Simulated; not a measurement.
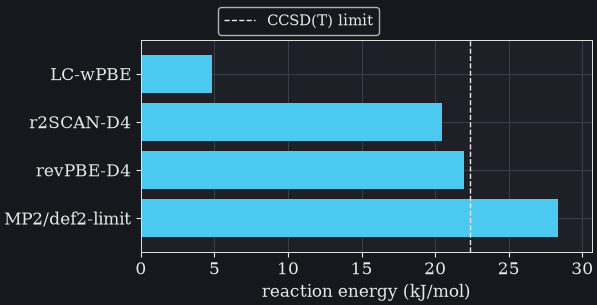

Electronic reaction energy of ZrICl₃ ([Cl][Zr]([Cl])([Cl])[I]) + H₂O (O) → ZrHOICl₂ ([OH][Zr]([Cl])([Cl])[I]) + HCl (Cl) (SMILES in brackets) at several levels (functionals in def2-TZVPP unless a basis is named), isolated molecules at PBE0-D4 triple-zeta geometries, minima by their frequencies, no zero-point or thermal terms. The line is frozen-core CCSD(T) at the basis limit (MP2 extrapolated from triple and quadruple zeta, plus CCSD(T) less MP2 in a smaller set). No dispersion term is added to LC-wPBE. Core potentials past Kr. The limit lies 5.0 kJ/mol from CCSD(T)/def2-TZVPP, so the line itself is uncertain by a part of that.

Q: Which level comes closest to the line (CCSD(T) limit), and which misses most?

A: Closest revPBE-D4 (22.0 kJ/mol), against 22.4 kJ/mol; farthest LC-wPBE (4.9 kJ/mol).

Q: What range do the values span, the line included?

A: From 4.9 kJ/mol (LC-wPBE) to 28.4 kJ/mol (MP2/def2-limit).

Known limits of this run: outer-core shells are correlated without core-valence functions, which makes the correlated values less sure; spin-orbit coupling is left out, and with I it can shift these values.
